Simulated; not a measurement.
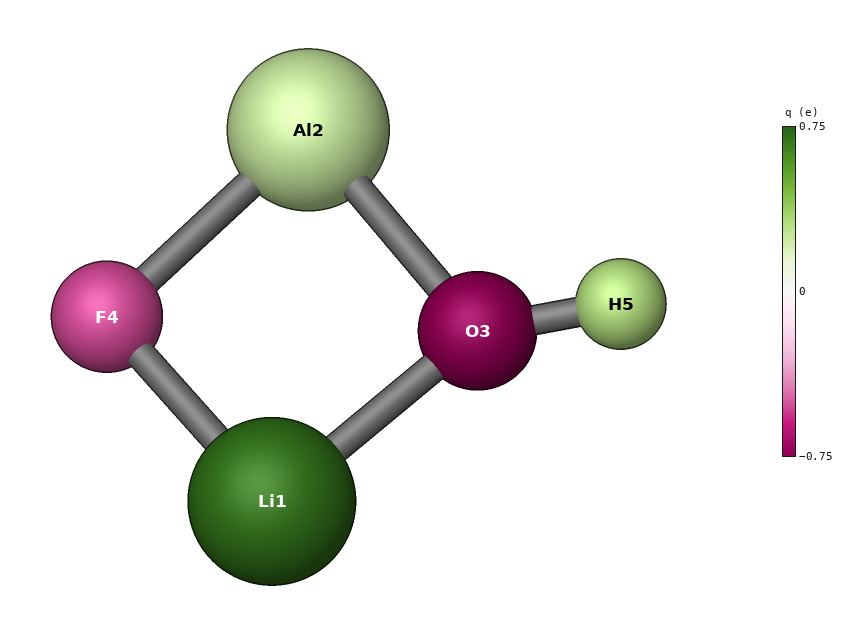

Atoms are coloured by their Mulliken charges. The computed structure is the end point of a PBE0-D4/def2-TZVP optimisation. No frequency run is at hand to confirm it as a minimum. Level of theory: RKS PBE0-D4/def2-TZVP.

Which atom carries the highest charge (most positive or least negative)?

Answer. Li1 (0.70 e).

And the lowest?

Answer. O3 (−0.75 e).

Give the Mulliken charges atom by atom.

```csv
atom,value (e)
Li1,0.70
Al2,0.25
O3,−0.75
F4,−0.52
H5,0.31
```

Mulliken values depend strongly on the basis set and can even reverse the polarity of a bond.

Time and hardware: the PBE0-D4/def2-TZVP run behind this (5 atoms in its input) took 16 s on 2 threads of Arm Neoverse V1. The host was shared with other jobs. The program was a development build.
